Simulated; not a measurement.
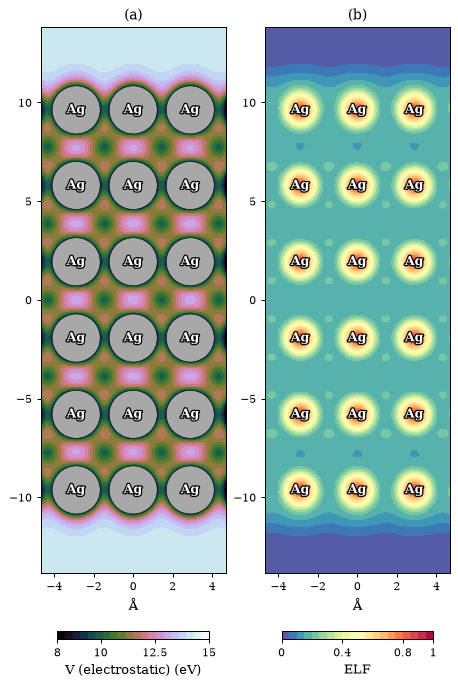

*Ag (slab). (a) electrostatic potential energy of an electron; (b) ELF on the (010) plane of the calculation cell, a cut from vacuum to vacuum. Grey discs cover the atomic cores in the potential map.*

Computed without spin polarisation.

The calculation used DFT LDA, scalar-relativistic, plane waves, PAW.

In a PAW calculation such maps are meaningful between the atoms, not at the nuclei.

What do the fields say about this system?

The plane passes through Ag nuclei. Ag–Ag (2.89 Å): the ELF is about 0.15 at the midpoint (no shared electron pair shows on this line). The features right at Ag lie inside the PAW spheres, where the map follows smoothed inner orbitals and isn't to be read closely. Outside the cores the potential energy rises away from the atoms and is highest in the vacuum; its zero is arbitrary.

Does the calculation make it a metal, or give it a gap?

It is metallic or semimetallic at this level of theory: no gap opens.

The LDA relaxation behind this (11 atoms in its input) took 42 s on 8 threads of Arm Neoverse V1, with a peak memory of 2.4 GiB. Command: `dft run input.yaml --threads 8 --pin off --max-ram 20480MiB --backend cpu --events-out ev --progress --plain --runs-dir out`. The host was shared with other jobs. The program was a development build.
